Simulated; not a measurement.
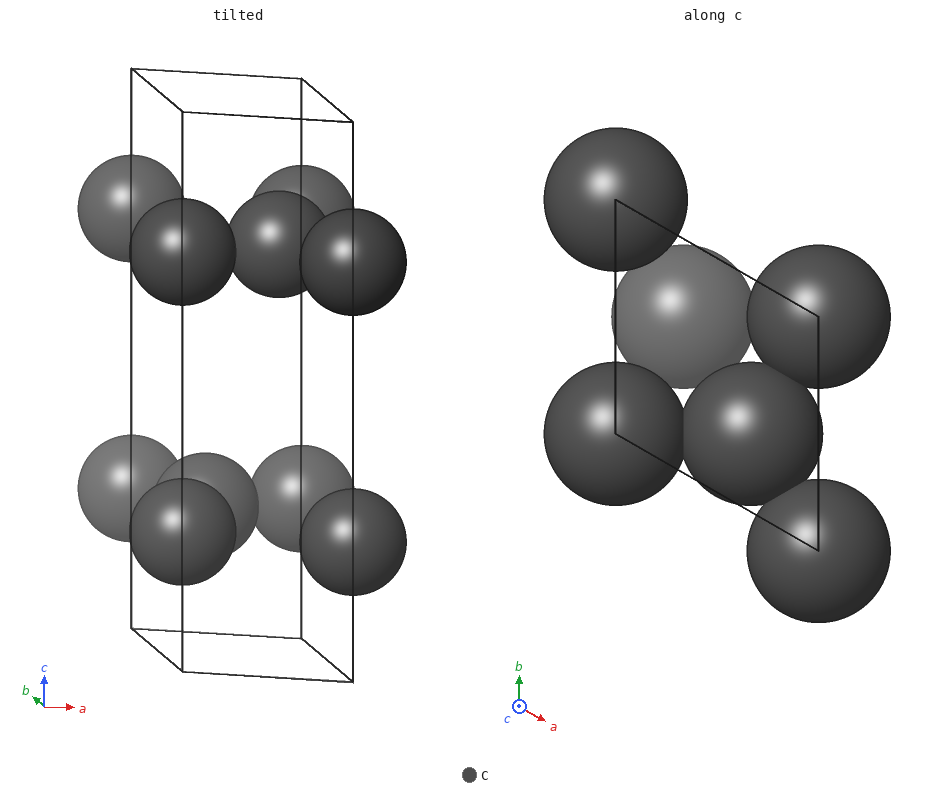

Shown here is a space-filling view of the crystal, taken slightly off an axis and along the c axis. The outline marks the conventional unit cell.

Cell parameters: a = 2.466 Å, b = 2.466 Å, c = 8.178 Å, α = 90.00°, β = 90.00°, γ = 120.00°.

Q: Give the number of atoms in the outlined cell.

A: 4 (carbon), counting shared atoms by their share.

Q: Determine the space group.

A: P6_3/mmc (No. 194), with C on 2b and C on 2c.

Q: Identify the structure type.

A: Graphite type.

Starting structure: a structure type known for this element. It was relaxed at fixed volume with DFT PBE, spin-orbit coupling, plane waves, PAW.

A run of the PBE fixed-volume relaxation with spin-orbit coupling behind this (4 atoms in its input) took 13 s of wall time on 4 threads (processor not recorded). The program was a development build.
